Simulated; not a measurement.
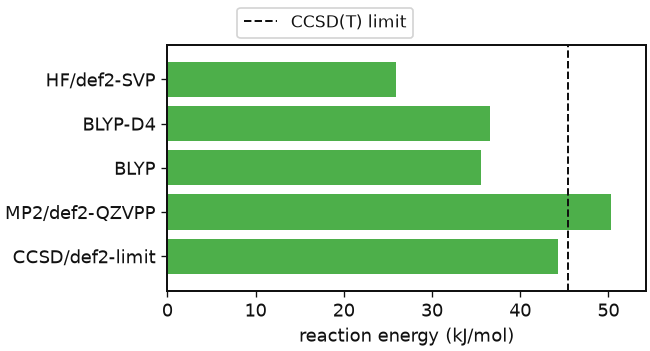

Electronic reaction energy of C₃H₇FMg (C[CH](C)[Mg][F]) + GeH₃O₂Cl ([OH][GeH]([OH])[Cl]) → CH₅ClGeO₂ (C[O][GeH]([OH])[Cl]) + C₂H₅FMg (C[CH2][Mg][F]) (SMILES in brackets) at several levels (functionals in def2-TZVPP unless a basis is named), isolated molecules at PBE0-D4 triple-zeta geometries, minima by their frequencies, no zero-point or thermal terms. The line is frozen-core CCSD(T) at the basis limit (MP2 extrapolated from triple and quadruple zeta, plus CCSD(T) less MP2 in a smaller set). No dispersion term is added to BLYP. The distance of HF/def2-SVP and MP2/def2-QZVPP to the limit includes basis error.

What do zero-point energy and temperature add?

Zero-point change 0.5 kJ/mol; at 298.15 K and 1 bar the CCSD(T) limit plus thermal terms gives an enthalpy of reaction of 46.4 and a free energy of 44.5 kJ/mol (harmonic PBE0-D4 modes, ideal gas).

What range do the values span, the line included?

From 25.9 kJ/mol (HF/def2-SVP) to 50.2 kJ/mol (MP2/def2-QZVPP).

Known limits of this run: no scalar relativity up to krypton; outer-core shells are correlated without core-valence functions, which makes the correlated values less sure; one conformer of each flexible molecule.
